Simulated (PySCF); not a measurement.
# C6H10Si2: runs on many settings, part 2 of 2

PySCF 2.14.0. Atoms count from 0. The steps go on from the part before.

## (6) Indirect couplings: CAM-B3LYP/3-21G

The job: settings as JSON, then the geometry in Å.

```
{"job": {"kind": "j", "xc": "CAM-B3LYP", "basis": "3-21G"}, "charge": 0, "multiplicity": 1}
Si    -3.261519    -0.477894    -0.129857
C     -1.397755    -0.209576    -0.036396
C     -0.597477    -0.909256     0.861569
C      0.769718    -0.710169     0.909582
C      1.397046     0.197882     0.061865
Si     3.260426     0.483528     0.107806
C      0.595530     0.898544    -0.836955
C     -0.769876     0.699675    -0.884918
H     -3.588201    -1.183237    -1.373063
H     -3.934054     0.823799    -0.122381
H     -3.690646    -1.273555     1.021415
H     -1.054909    -1.620779     1.536147
H      1.363273    -1.268112     1.621608
H      3.824222    -0.214516     1.264462
H      3.523115     1.921435     0.214487
H      3.865003    -0.026940    -1.126501
H      1.052474     1.614087    -1.507781
H     -1.365130     1.261401    -1.592746
```

Method: CAM-B3LYP/3-21G indirect spin-spin coupling, non-relativistic, gas phase.

Standard output:

```text
coarse grid: 15968 points
cycle   1  E = -809.0364141779  dE =  7.954e-01  |g| = 2.551e-01  |ddm| = 4.378e+00
cycle   2  E = -809.0529484246  dE = -1.653e-02  |g| = 1.428e-01  |ddm| = 7.150e-01
cycle   3  E = -809.0586956994  dE = -5.747e-03  |g| = 3.575e-02  |ddm| = 2.233e-01
cycle   4  E = -809.0590401011  dE = -3.444e-04  |g| = 9.833e-03  |ddm| = 6.521e-02
cycle   5  E = -809.0590646844  dE = -2.458e-05  |g| = 1.588e-03  |ddm| = 1.387e-02
cycle   6  E = -809.0590653272  dE = -6.429e-07  |g| = 2.607e-04  |ddm| = 1.971e-03
final grid: 144824 points
cycle   7  E = -809.1145539649  dE = -6.933e-06  |g| = 1.312e-03  |ddm| = 1.171e-02
cycle   8  E = -809.1145543398  dE = -3.750e-07  |g| = 8.021e-04  |ddm| = 2.899e-03
cycle   9  E = -809.1145545142  dE = -1.744e-07  |g| = 1.206e-04  |ddm| = 1.049e-03
cycle  10  E = -809.1145545180  dE = -3.772e-09  |g| = 5.356e-05  |ddm| = 2.230e-04
cycle  11  E = -809.1145545187  dE = -7.399e-10  |g| = 2.052e-05  |ddm| = 9.075e-05
converged SCF energy = -809.1145545187

Indirect spin-spin couplings (Hz)
  i      j    bonds     total        FC       PSO       DSO        SD
  0 Si   1 C    1    -44.019   -43.734     0.894    -0.114    -1.065
  0 Si   2 C    2     -0.555    -0.585     0.049     0.001    -0.019
  0 Si   3 C    3     -3.597    -3.571    -0.021     0.039    -0.045
  0 Si   4 C    4      1.489     1.481    -0.013     0.033    -0.012
  0 Si   5 Si   5      0.561     0.553     0.023    -0.022     0.006
  0 Si   6 C    3     -3.572    -3.462    -0.092     0.039    -0.057
  0 Si   7 C    2     -0.477    -0.410    -0.072    -0.002     0.007
  0 Si   8 H    1   -118.377  -118.812     0.832    -0.242    -0.155
  0 Si   9 H    1   -118.129  -118.545     0.809    -0.244    -0.149
  0 Si  10 H    1   -117.741  -118.130     0.776    -0.247    -0.140
  0 Si  11 H    3     -4.458    -4.375    -0.073    -0.047     0.038
  0 Si  12 H    4     -0.176    -0.218    -0.124     0.178    -0.012
  0 Si  14 H    6      0.338     0.310    -0.060     0.095    -0.008
  0 Si  15 H    6      0.471     0.443    -0.058     0.094    -0.008
  0 Si  16 H    4     -0.200    -0.235    -0.136     0.177    -0.006
  0 Si  17 H    3     -4.230    -4.105    -0.108    -0.059     0.043
  1 C    2 C    1     52.338    57.106    -5.057     0.288         -
  1 C    3 C    2     -4.358    -4.428     0.056     0.015         -
  1 C    4 C    3      7.832     7.463     0.339     0.030         -
  1 C    5 Si   4      1.490     1.482    -0.013     0.033    -0.012
  1 C    6 C    2     -4.423    -4.493     0.055     0.015         -
  1 C    7 C    1     51.507    56.186    -4.969     0.289         -
  1 C    8 H    2     -0.546    -0.465    -0.019    -0.063         -
  1 C    9 H    2      0.149     0.280    -0.065    -0.066         -
  1 C   10 H    2      1.243     1.445    -0.126    -0.076         -
  1 C   11 H    2     -1.459    -0.329    -0.979    -0.151         -
  1 C   12 H    3      5.181     5.538     0.051    -0.408         -
  1 C   14 H    5      1.032     1.164     0.022    -0.154         -
  1 C   15 H    5      1.526     1.655     0.021    -0.150         -
  1 C   16 H    3      5.135     5.492     0.051    -0.407         -
  1 C   17 H    2     -1.191    -0.081    -0.962    -0.148         -
  2 C    3 C    1     55.875    60.575    -4.958     0.259         -
  2 C    4 C    2     -4.354    -4.424     0.055     0.015         -
  2 C    5 Si   3     -3.605    -3.582    -0.018     0.039    -0.045
  2 C    6 C    3      9.408     9.002     0.387     0.018         -
  2 C    7 C    2     -4.939    -4.887    -0.067     0.015         -
  2 C    8 H    3      2.606     2.795    -0.003    -0.186         -
  2 C    9 H    3      3.310     3.555     0.023    -0.269         -
  2 C   10 H    3      2.036     2.029    -0.130     0.137         -
  2 C   11 H    1    114.016   112.629     0.296     1.091         -
  2 C   12 H    2     -2.221    -1.060    -0.922    -0.239         -
  2 C   14 H    4     -0.521    -0.346     0.040    -0.215         -
  2 C   15 H    4     -1.135    -0.976     0.037    -0.196         -
  2 C   16 H    4     -2.295    -2.079     0.180    -0.396         -
  2 C   17 H    3      5.631     6.043     0.044    -0.456         -
  3 C    4 C    1     52.368    57.134    -5.054     0.288         -
  3 C    5 Si   2     -0.562    -0.596     0.054     0.001    -0.021
  3 C    6 C    2     -4.940    -4.888    -0.067     0.015         -
  3 C    7 C    3      9.400     8.996     0.387     0.018         -
  3 C    8 H    4     -1.224    -1.070     0.037    -0.192         -
  3 C    9 H    4     -0.417    -0.239     0.041    -0.219         -
  3 C   10 H    4     -0.162    -0.081     0.049    -0.131         -
  3 C   11 H    2     -2.220    -1.058    -0.922    -0.239         -
  3 C   12 H    1    114.056   112.671     0.295     1.090         -
  3 C   13 H    3      2.049     2.041    -0.131     0.139         -
  3 C   14 H    3      3.235     3.473     0.021    -0.259         -
  3 C   15 H    3      2.683     2.881     0.000    -0.198         -
  3 C   16 H    3      5.637     6.049     0.044    -0.456         -
  3 C   17 H    4     -2.294    -2.078     0.180    -0.396         -
  4 C    5 Si   1    -44.091   -43.806     0.894    -0.114    -1.064
  4 C    6 C    1     51.513    56.194    -4.970     0.289         -
  4 C    7 C    2     -4.424    -4.494     0.055     0.015         -
  4 C    8 H    5      1.593     1.720     0.020    -0.148         -
  4 C    9 H    5      0.945     1.079     0.022    -0.156         -
  4 C   11 H    3      5.185     5.542     0.051    -0.408         -
  4 C   12 H    2     -1.468    -0.339    -0.979    -0.151         -
  4 C   13 H    2      1.277     1.480    -0.128    -0.075         -
  4 C   14 H    2      0.060     0.184    -0.059    -0.065         -
  4 C   15 H    2     -0.411    -0.321    -0.022    -0.067         -
  4 C   16 H    2     -1.184    -0.074    -0.962    -0.148         -
  4 C   17 H    3      5.136     5.493     0.051    -0.407         -
  5 Si   6 C    2     -0.464    -0.392    -0.077    -0.002     0.007
  5 Si   7 C    3     -3.570    -3.457    -0.094     0.039    -0.058
  5 Si   8 H    6      0.488     0.461    -0.058     0.093    -0.008
  5 Si   9 H    6      0.315     0.288    -0.060     0.096    -0.008
  5 Si  11 H    4     -0.176    -0.218    -0.124     0.178    -0.012
  5 Si  12 H    3     -4.466    -4.385    -0.072    -0.047     0.038
  5 Si  13 H    1   -117.544  -117.931     0.774    -0.247    -0.139
  5 Si  14 H    1   -118.074  -118.492     0.811    -0.244    -0.149
  5 Si  15 H    1   -118.481  -118.917     0.832    -0.242    -0.155
  5 Si  16 H    3     -4.223    -4.096    -0.110    -0.060     0.042
  5 Si  17 H    4     -0.203    -0.238    -0.136     0.177    -0.006
  6 C    7 C    1     56.470    61.290    -5.079     0.259         -
  6 C    8 H    4     -1.555    -1.446     0.041    -0.151         -
  6 C    9 H    4     -1.039    -0.948     0.046    -0.137         -
  6 C   10 H    4      0.767     0.965     0.050    -0.248         -
  6 C   11 H    4     -2.295    -2.081     0.182    -0.396         -
  6 C   12 H    3      5.585     5.996     0.045    -0.456         -
  6 C   13 H    3      4.123     4.425     0.047    -0.349         -
  6 C   14 H    3      1.764     1.795    -0.088     0.057         -
  6 C   15 H    3      1.675     1.748    -0.061    -0.012         -
  6 C   16 H    1    113.186   111.766     0.323     1.097         -
  6 C   17 H    2     -2.490    -1.295    -0.954    -0.240         -
  7 C    8 H    3      1.707     1.784    -0.057    -0.020         -
  7 C    9 H    3      1.783     1.809    -0.092     0.065         -
  7 C   10 H    3      4.104     4.405     0.047    -0.347         -
  7 C   11 H    3      5.588     5.999     0.045    -0.456         -
  7 C   12 H    4     -2.292    -2.079     0.182    -0.396         -
  7 C   13 H    4      0.798     0.996     0.050    -0.249         -
  7 C   14 H    4     -1.113    -1.021     0.046    -0.138         -
  7 C   15 H    4     -1.510    -1.402     0.042    -0.150         -
  7 C   16 H    2     -2.509    -1.314    -0.955    -0.239         -
  7 C   17 H    1    113.258   111.840     0.322     1.097         -
  8 H    9 H    2     -0.675     1.074     0.148    -1.897         -
  8 H   10 H    2     -0.715     1.105     0.126    -1.946         -
  8 H   11 H    4     -1.162    -0.565     0.093    -0.691         -
  8 H   12 H    5     -0.157     0.413     0.274    -0.844         -
  8 H   13 H    7     -0.329     0.015     0.145    -0.489         -
  8 H   15 H    7      0.388     0.584     0.092    -0.289         -
  8 H   17 H    4     -0.559    -0.736    -0.150     0.327         -
  9 H   10 H    2     -0.960     0.893     0.112    -1.965         -
  9 H   11 H    4     -1.050    -0.110     0.184    -1.125         -
  9 H   12 H    5     -0.343     0.313     0.299    -0.955         -
  9 H   13 H    7     -0.323     0.030     0.146    -0.499         -
  9 H   17 H    4      0.180    -0.469    -0.315     0.964         -
 10 H   11 H    4      1.011    -0.103    -0.482     1.596         -
 10 H   12 H    5     -0.273    -0.037     0.212    -0.448         -
 10 H   13 H    7     -0.215     0.009     0.127    -0.351         -
 10 H   14 H    7     -0.306     0.039     0.143    -0.489         -
 10 H   15 H    7     -0.330     0.021     0.147    -0.498         -
 10 H   16 H    5     -0.601     0.140     0.323    -1.064         -
 10 H   17 H    4     -0.703     0.570     0.257    -1.529         -
 11 H   12 H    3      6.305     6.465    -0.110    -0.050         -
 11 H   13 H    5     -0.277    -0.043     0.212    -0.446         -
 11 H   14 H    5     -0.319     0.327     0.296    -0.942         -
 11 H   15 H    5     -0.178     0.405     0.277    -0.860         -
 11 H   16 H    5     -0.273     0.834     0.651    -1.758         -
 11 H   17 H    4     -0.905     0.282     0.654    -1.841         -
 12 H   13 H    4      1.030    -0.096    -0.487     1.613         -
 12 H   14 H    4     -1.076    -0.172     0.175    -1.079         -
 12 H   15 H    4     -1.153    -0.510     0.106    -0.749         -
 12 H   16 H    4     -0.904     0.283     0.654    -1.841         -
 12 H   17 H    5     -0.274     0.833     0.651    -1.758         -
 13 H   14 H    2     -1.047     0.790     0.112    -1.949         -
 13 H   15 H    2     -0.752     1.071     0.124    -1.948         -
 13 H   16 H    4     -0.693     0.586     0.259    -1.537         -
 13 H   17 H    5     -0.607     0.136     0.324    -1.066         -
 14 H   15 H    2     -0.662     1.084     0.149    -1.895         -
 15 H   16 H    4     -0.484    -0.712    -0.168     0.395         -
 16 H   17 H    3      6.356     6.521    -0.119    -0.045         -
```

It took 48 s on 1 thread of Arm Neoverse N1, shared host; peak memory 0.83 GiB.

This basis has no tight s functions, so the Fermi-contact terms are rough.

Couplings of 1 Hz or more, nine at most for each number of bonds, with means over like pairs (isotopes 13C, 1H, 29Si):

```
   pair  bonds  J (Hz)  Fermi contact (Hz)  dihedral (°)
 Si0–H8      1  -118.1              -118.5             –
 C2–H11      1   113.6               112.2             –
  C2–C3      1    56.2                60.9             –
  C1–C2      1    51.9                56.7             –
 Si0–C1      1   -44.1               -43.8             –
  C2–C7      2    -4.9                -4.9             –
  C1–C3      2    -4.4                -4.5             –
 C2–H12      2    -2.4                -1.2             –
 C1–H11      2    -1.3                -0.2             –
  C2–C6      3     9.4                 9.0             –
  C1–C4      3     7.8                 7.5             –
H11–H12      3     6.3                 6.5             0
 C2–H17      3     5.6                 6.0          -180
 C1–H12      3     5.2                 5.5           180
Si0–H11      3    -4.3                -4.2            -1
 Si0–C3      3    -3.6                -3.5           179
  C2–H8      3     2.6                 2.7             –
 C2–H16      4    -2.3                -2.1             –
 Si0–C4      4     1.5                 1.5             –
```

The spin-dipole term was solved for some atoms only; pairs without it lack that part.

Shifts (PBE0/pcSseg-1, unscaled) and these couplings together give the proton spectrum at 600 MHz below.

1H NMR δ 7.85 (s, 4H), 4.55 (s, 6H).

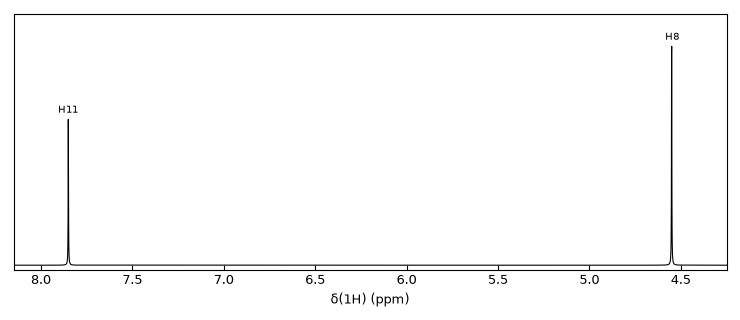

Simulated proton spectrum at 600 MHz, by exact diagonalisation of each spin system; lines 1.2 Hz wide, exchangeable protons uncoupled.

## (7) Side by side: NMR shifts

Shifts (ppm), means over like atoms, with basis size and wall time:

```
          run     C2     C1   H11    H8    Si0  functions  time
PBE0/pcSseg-1  140.6  136.7  7.85  4.55  -68.8        200  60 s
WP04/pcSseg-1  139.5  137.9  7.48  3.90  -67.2        200  74 s
```

## (8) Results

The summary covers parts 1 to 2.

| quantity | value |
| --- | --- |
| 13C shifts against TMS (PBE0/pcSseg-1, means over atoms taken as alike) | 140.6, 136.7 ppm |
| 1H shifts against TMS (PBE0/pcSseg-1, means over atoms taken as alike) | 7.85, 4.55 ppm |
| 29Si shifts against TMS (PBE0/pcSseg-1, means over atoms taken as alike) | -68.8 ppm |
| surface potential, least and greatest | -0.58 V and 1.03 V |
| lowest singlet (PBE0/def2-SVPD) | 5.27 eV (235 nm), f = 0.005 |
| brightest single state of those computed | state 6, 6.72 eV, f = 0.808 |
| lowest triplet | 3.97 eV |
| largest coupling of the table (CAM-B3LYP/3-21G) | 1J(Si,H) Si0–H8, -118.1 Hz |
| range of the shift of Si0 | -68.8 to -67.2 ppm |
| property runs in this session | 5, of which 0 failed and 1 gave unsound results |

Single values in the summary come from the first run of each kind that ended normally (PBE0/pcSseg-1; PBE0/def2-SVPD; CAM-B3LYP/3-21G), which need not be the best level. NICS(1)zz of -28 ppm above the planar ring from C1 marks a diatropic (aromatic) ring current. At PBE0/pcSseg-1, counted by nearest atom on the grid, the HOMO lies on C1, C4 about 27 % each; 4 C atoms about 7 % each, the LUMO on C1, C4 about 23 % each; 4 C atoms about 7 % each. The first singlet state (HOMO−1→LUMO 0.60, HOMO→LUMO+1 0.40) lies at 5.27 eV and is weak; of the 6 states computed, the strongest absorption comes from state 6 at 6.72 eV (the last computed, so partners may be missing). The lowest triplet lies 1.30 eV below the lowest singlet (triplets in Tamm-Dancoff, singlets in full TDDFT). Of the pairs tabulated at CAM-B3LYP/3-21G, Si0–H8 (mean over like pairs) couples most strongly (-118.1 Hz; Fermi contact -118.5 Hz). Across the 2 runs the shift of Si0 (with its like atoms) moves most, between -68.8 (PBE0/pcSseg-1) and -67.2 ppm (WP04/pcSseg-1). Couplings from bases without tight functions are rough.
